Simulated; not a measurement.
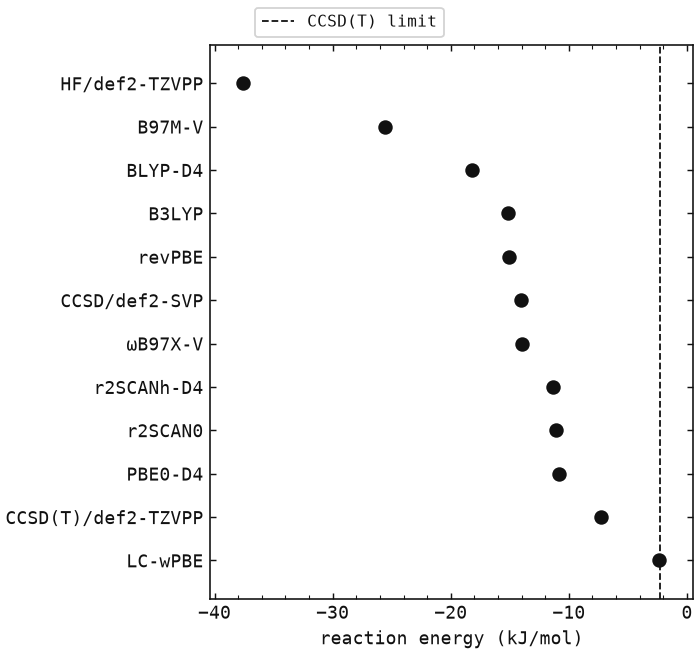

Electronic reaction energy of CH₃FO (OCF) + CF₃ (F[C](F)F) [doublet] → CH₂FO ([O]CF) [doublet] + CHF₃ (FC(F)F) (SMILES in brackets) at several levels (functionals in def2-TZVPP unless a basis is named), isolated molecules at PBE0-D4 triple-zeta geometries, minima by their frequencies, no zero-point or thermal terms. The line is frozen-core CCSD(T) at the basis limit (MP2 extrapolated from triple and quadruple zeta, plus CCSD(T) less MP2 in a smaller set). No dispersion term is added to B3LYP, revPBE, r2SCAN0 and LC-wPBE. The distance of CCSD/def2-SVP and CCSD(T)/def2-TZVPP to the limit includes basis error. The limit lies 5.0 kJ/mol from CCSD(T)/def2-TZVPP, so the line itself is uncertain by a part of that.

Q: What do zero-point energy and temperature add?

A: Zero-point change −5.5 kJ/mol; at 298.15 K and 1 bar the CCSD(T) limit plus thermal terms gives an enthalpy of reaction of −8.4 and a free energy of −7.1 kJ/mol (harmonic PBE0-D4 modes, ideal gas).

Q: Which level comes closest to the line (CCSD(T) limit), and which misses most?

A: Closest LC-wPBE (−2.4 kJ/mol), against −2.3 kJ/mol; farthest HF/def2-TZVPP (−37.6 kJ/mol).
